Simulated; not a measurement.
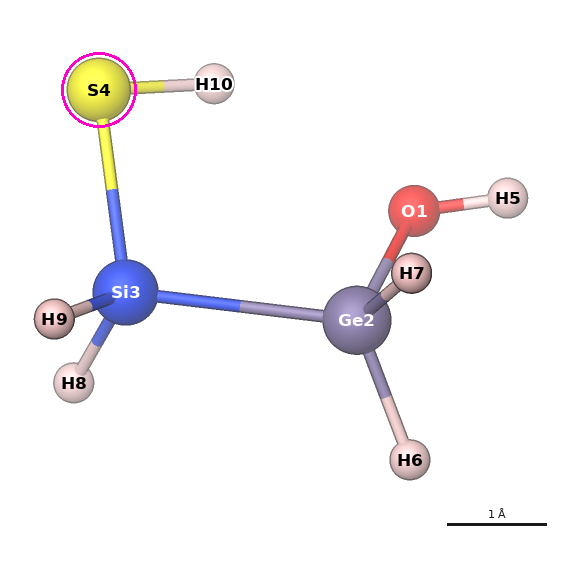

Orthographic view. Distant atoms are faded towards the background colour. The computed structure is the end point of a PBE0-D4/def2-TZVP optimisation. No frequency run is at hand to confirm it as a minimum.

**Which atoms are bonded to the circled atom?**

The circled atom is S4; it is bonded to Si3, H10.

**Which two atoms are farthest apart in space?**

H5 and H9, 5.30 Å.

**Of Si3 and H8, which is nearer the viewer?**

Si3; the bond to H8 points away from the viewer, so it looks shorter than its 1.49 Å.

**What is the shortest path along bonds from the circled atom to H7?**

S4–Si3–Ge2–H7, 3 bonds; through space the two are 4.24 Å apart.

Time and hardware: the PBE0-D4/def2-TZVP relaxation behind this (10 atoms in its input) took 58 s of wall time on 4 threads of AMD EPYC 7R43. The host was shared with other jobs. The program was a development build.
